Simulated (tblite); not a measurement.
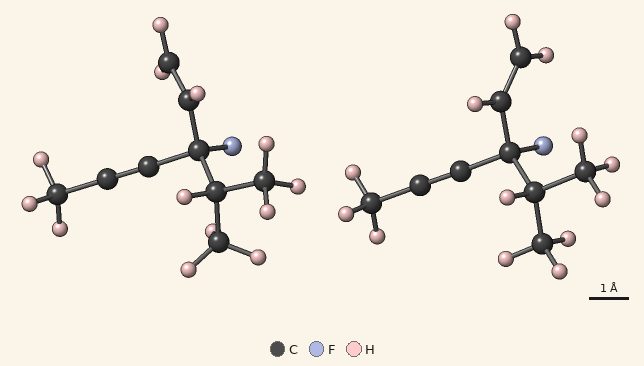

Two geometries of C$_{9}$H$_{13}$F, drawn at one scale. One is the start of a relaxation, the other its converged end. Style: ball-and-stick. Shown from a free direction.

The calculation used GFN2-xTB geometry optimisation, gas phase in tblite 0.8.0. 

Which one is relaxed?

The right one is the relaxed one. The atom that moves furthest after the best rigid fit is an H atom (1.74 Å). By element the largest moves are H 1.74 Å, C 0.85 Å, F 0.29 Å. Some distances before and after: C–C 1.503 → 1.548 Å, C–H 1.126 → 1.087 Å, C–C 1.491 → 1.527 Å, C–C 1.350 → 1.319 Å. Bond angles that change, for instance: C–C–H 122.6° → 113.5°, C–C–C 115.5° → 124.5°, H–C–H 115.4° → 109.0°. Groups turn about C–C by about 60°, C–C by about 55°. The energy falls by 16.6 kcal/mol in 152 geometry steps. The run took 1.3 s on 1 thread of Arm Neoverse V1, with other jobs on the host.
